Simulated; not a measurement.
Si₅Ni: several calculations on one system

## 1. Relaxation

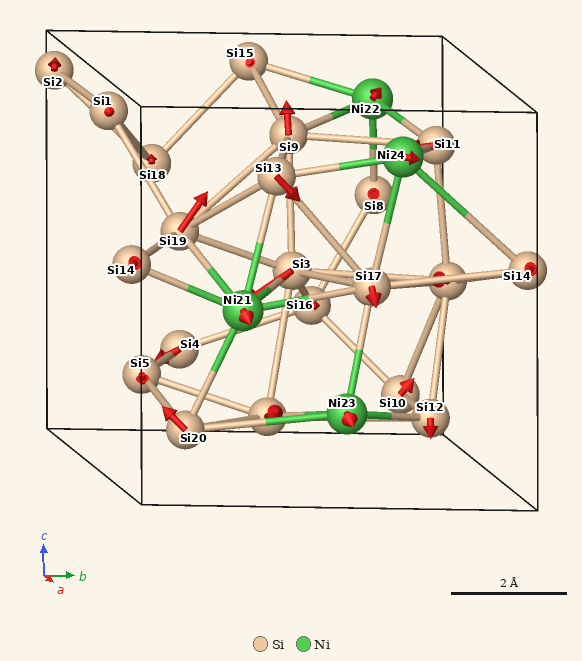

A relaxation of an amorphous cell of composition Si5Ni (coarse preliminary run). The starting structure is drawn; red arrows show the displacements (the part carried along by the change of the cell is left out), at their true length.

The picture is a ball-and-stick view of the cell of the calculation (origin shifted), seen slightly off an axis.

Case: the last frame of the dynamics.

These are results of an electronic-structure code, DFT PBE, scalar-relativistic, plane waves, PAW, not measurements.

Input
```yaml
crystal:
  lattice:
    - [7.161451, -0.050558, -0.027295]
    - [-0.050558, 7.136565, -0.221388]
    - [-0.027295, -0.221388, 7.06437]
  atoms:
    - { symbol: Si, position: [0.6827636512, 0.3952344083, 0.8146909808] }
    - { symbol: Si, position: [0.3461491845, 0.3384564816, 0.8514836431] }
    - { symbol: Si, position: [0.8350629974, 0.8212183111, 0.4489621482] }
    - { symbol: Si, position: [0.4443991155, 0.6300587885, 0.1740411389] }
    - { symbol: Si, position: [0.751206094, 0.4614171551, 0.1668285358] }
    - { symbol: Si, position: [0.8826532394, 0.2026006862, 0.4377615979] }
    - { symbol: Si, position: [0.9014283229, 0.7426543723, 0.0937826288] }
    - { symbol: Si, position: [0.4714035505, 0.1152611762, 0.5744277226] }
    - { symbol: Si, position: [0.7947477941, 0.8229191552, 0.7819881556] }
    - { symbol: Si, position: [0.7279064367, 0.1198526285, 0.1222114006] }
    - { symbol: Si, position: [0.9176080137, 0.1656852991, 0.7848942607] }
    - { symbol: Si, position: [0.0566548011, 0.1173155871, 0.12536815] }
    - { symbol: Si, position: [0.1544786766, 0.7065461658, 0.7449204051] }
    - { symbol: Si, position: [0.2141160457, 0.3259083464, 0.5292044366] }
    - { symbol: Si, position: [0.4627556984, 0.8018727581, 0.9031447684] }
    - { symbol: Si, position: [0.5395216835, 0.9407618347, 0.3069659814] }
    - { symbol: Si, position: [0.1688657333, 0.9424543582, 0.473717128] }
    - { symbol: Si, position: [0.448636311, 0.5599704247, 0.6407473736] }
    - { symbol: Si, position: [0.8926607918, 0.5243493646, 0.554143087] }
    - { symbol: Si, position: [0.1512236497, 0.4759398544, 0.1041350468] }
    - { symbol: Ni, position: [0.2060511711, 0.6092039826, 0.4159951774] }
    - { symbol: Ni, position: [0.5975912728, 0.0819714008, 0.8388544848] }
    - { symbol: Ni, position: [0.2249529336, 0.8662096063, 0.1644516663] }
    - { symbol: Ni, position: [0.2234671316, 0.0091932659, 0.8113888503] }
  symmetry: { detect: false }
basis:
  ecutwfc: 420
kpoints:
  mp_grid: { grid: [2, 2, 2], shift: [0.5, 0.5, 0.5] }
hamiltonian:
  xc: pbe
scf:
  occupations: { method: gaussian, width: 0.1 }
  lower_state_search: "off"
output:
  forces: true
  stress: true
  eigenvalues: true
relax:
  adjacent_minimum: "off"
  f_tol: 0.04
  max_steps: 70
  cell: { stress_tol: 0.3 }
```

Run as
```bash
dft run input.yaml --threads 2 --pin off --max-ram 5120MiB --backend cpu --events-out ev --progress --plain --runs-dir out
```

What did the optimiser do to the structure, and how much energy did it gain?

Answer. After 15 accepted moves (17 points after the start) the energy has fallen by 129 meV per atom. The largest force component left free by the constraints goes from 1.3 to 0.038 eV/Å. Pressure: 4.42 GPa at the start and 0.09 GPa at the end. The line search rejected the trial step at point 13 of the run, counted from 0. The SCF was repeated once at an unchanged geometry on a basis and grid sized afresh for the cell, which shifted the energy by 0.9 meV per atom at most. Si3 moves most relative to the cell: 1.06 Å along [−1 −2 −2]. Largest moves by element: Si 1.06 Å, Ni 0.42 Å. Cell: a 7.162 → 7.319 Å (+2.2 %), b 7.140 → 7.338 Å (+2.8 %), c 7.068 → 7.282 Å (+3.0 %), α 93.6° → 92.0°, β 90.4° → 95.2°, γ 90.8° → 84.2°. Volume +7.4 %. Near-neighbour distances that change, for instance: Si3–Si9 2.373 → 3.727 Å, Si6–Si19 2.391 → 3.504 Å, Si3–Si17 2.532 → 3.603 Å, Si5–Si19 2.918 → 3.914 Å. Bond angles that change, for instance: Si3–Si19–Si9 55.8° → 102.3°, Si3–Si7–Ni23 86.1° → 131.5°, Si1–Si19–Si13 103.5° → 144.5°. The run took 6.9 min on 2 threads of Intel(R) Xeon(R) Processor @ 2.50GHz (Skylake/Cascade Lake), on a shared host, peak memory 0.77 GiB.

Limits of the set-up: the periodic images lie only 7.1 Å apart, so the values are limited by the cell's size; an element that often carries a moment was run without spin polarisation.

## 2. Dynamics

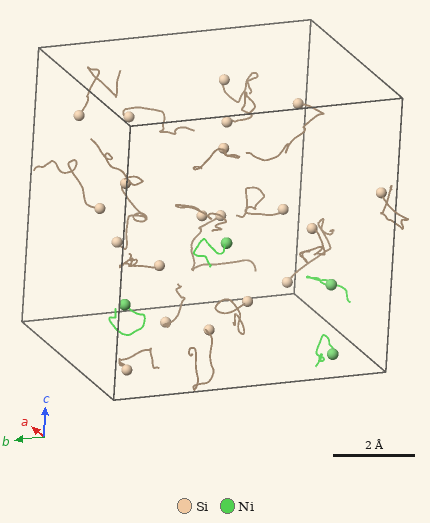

First-principles dynamics of an amorphous cell of composition Si$_{5}$Ni (24 atoms in the cell), 315 fs long. Lines trace each atom's path, in the colour of its element; spheres stand at the starting positions. Seen from a free direction in the simulation cell.

These are results of an electronic-structure code, DFT PBE, scalar-relativistic, plane waves, PAW, not measurements. Settings: plane-wave cutoff 420 eV; k-point mesh 1 × 1 × 1; Fermi-Dirac smearing 0.212 eV; set temperature 2460 K; time step 3 fs.

### How do the atoms move?

In the second half of the run the atoms are, in the root-mean-square, this far from where they began (common drift taken out): Si 1.21 Å, Ni 0.86 Å. Against the typical shortest distance between atoms in the first frame, about 2.2 Å these are large excursions, but over 315 fs one can't yet tell strong vibration from the start of diffusion. 5 of the 24 free atoms end more than three quarters of that spacing from the start. Bond changes: 42 Si–Si bonds form between 39 fs and 309 fs; one Si–Si contact opens and closes in turn; 38 Si–Si bonds break between 57 fs and 309 fs. The mean temperature in the second half is 2029 K (standard deviation 349 K). The potential energy in the second half lies on average 48.9 meV per atom below the first frame. The mean pressure there is 10.5 GPa.

Limits of the set-up: the periodic images lie only 7.1 Å apart, so the values are limited by the cell's size; an element that often carries a moment was run without spin polarisation.

The run took 7.1 min on 2 threads of Intel(R) Xeon(R) Processor @ 2.50GHz (Skylake/Cascade Lake), with other jobs on the host, peak memory 0.56 GiB.

## 3. Dynamics

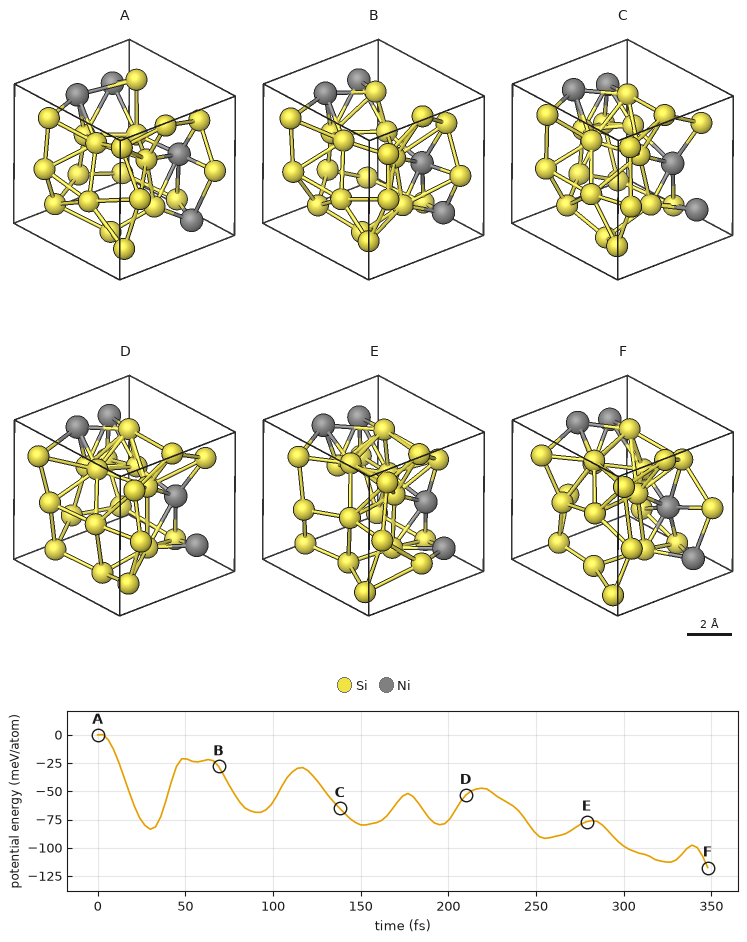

First-principles dynamics of an amorphous cell of composition Si$_{5}$Ni (24 atoms in the cell), 348 fs long. It starts from the last geometry of an earlier run, with fresh velocities. Frames (A at 0 fs, B at 69 fs, C at 138 fs, D at 210 fs, E at 279 fs, F at 348 fs) and the history of the run. Style: ball-and-stick. Shown: the simulation cell, from a free direction. Atoms that leave the cell re-enter on the other side. Bonds to atoms that aren't drawn are left out.

Theory: DFT PBE, scalar-relativistic, plane waves, PAW. Settings: plane-wave cutoff 420 eV; k-point mesh 1 × 1 × 1; Fermi-Dirac smearing 0.0844 eV; set temperature 980 K; time step 3 fs.

Describe the run.

Answer. Over the second half the temperature averages 1063 K (spread ±148 K). The potential energy still changes at the end, so equilibrium isn't shown. The potential energy in the second half lies on average 81.5 meV per atom below the first frame. The first frame is far from relaxed (forces up to 4.3 eV/Å), so much of the motion is the structure settling. The mean pressure there is 4.7 GPa. In the second half of the run the atoms are, in the root-mean-square, this far from where they began (common drift taken out): Ni 0.70 Å, Si 0.63 Å. Against the typical shortest distance between atoms in the first frame, about 2.3 Å these are large excursions, but over 348 fs one can't yet tell strong vibration from the start of diffusion. Bond changes: 17 Si–Si bonds break between 60 fs and 342 fs; 15 Si–Si bonds form between 90 fs and 327 fs; one Si–Si contact opens and closes in turn.

Limits of the set-up: the periodic images lie only 7.1 Å apart, so the values are limited by the cell's size; an element that often carries a moment was run without spin polarisation.

Cost: 7.1 min on 2 threads of Intel(R) Xeon(R) Processor @ 2.50GHz (Skylake/Cascade Lake), with other jobs on the host, peak memory 0.56 GiB.
